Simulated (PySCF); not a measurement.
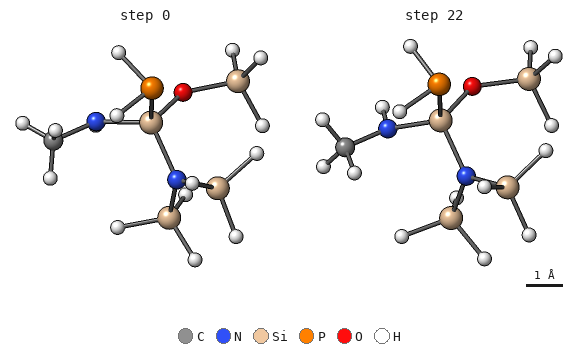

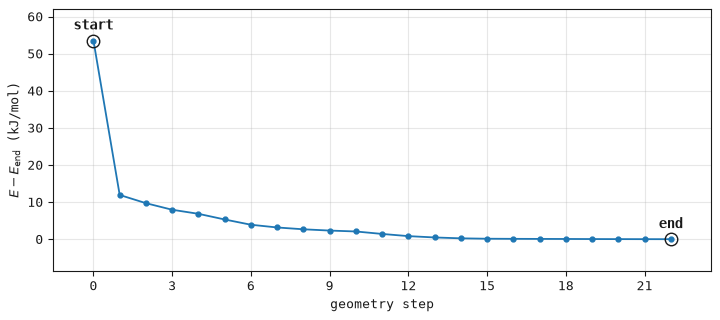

First and last geometry of a relaxation of CH$_{15}$N$_{2}$OPSi$_{4}$, with the history of the run. The picture is a ball-and-stick view, seen face on.

The start comes from GFN2-xTB. Its atoms were then displaced at random by about 0.01 Å.

Method: PySCF 2.14.0, density-fitted response routines, PBE0-D3(BJ)/def2-SVP geometry optimisation, gas phase. 

### Read the history and describe the run.

It converged. Over 22 geometry steps the energy falls by 53.5 kJ/mol. The largest move after the best rigid fit is that of an H atom, 1.30 Å. Largest moves by element: H 1.30 Å, Si 0.25 Å, C 0.24 Å, N 0.24 Å, O 0.17 Å, P 0.12 Å. Some distances before and after: H–Si 1.426 → 1.494 Å, P–Si 2.206 → 2.261 Å, H–P 1.381 → 1.429 Å, H–Si 1.447 → 1.490 Å. Bond angles that change, for instance: N–Si–N 115.0° → 107.3°, O–Si–H 101.3° → 107.8°, N–Si–H 107.1° → 112.6°.

```csv
step,"E − E(0), kJ/mol"
0,0.00
1,-41.62
2,-43.83
3,-45.60
4,-46.70
5,-48.22
6,-49.64
7,-50.38
8,-50.87
9,-51.21
10,-51.46
11,-52.12
12,-52.71
13,-53.07
14,-53.30
15,-53.41
16,-53.44
17,-53.46
18,-53.48
19,-53.50
20,-53.52
21,-53.53
22,-53.54
```

Cost: the PBE0-D3(BJ)/def2-SVP geometry optimisation behind this (24 atoms in its input) needed 14 min (wall time) on one thread of Intel Xeon Platinum 8488C, with a peak memory of 1.4 GiB. The host was shared with other jobs.
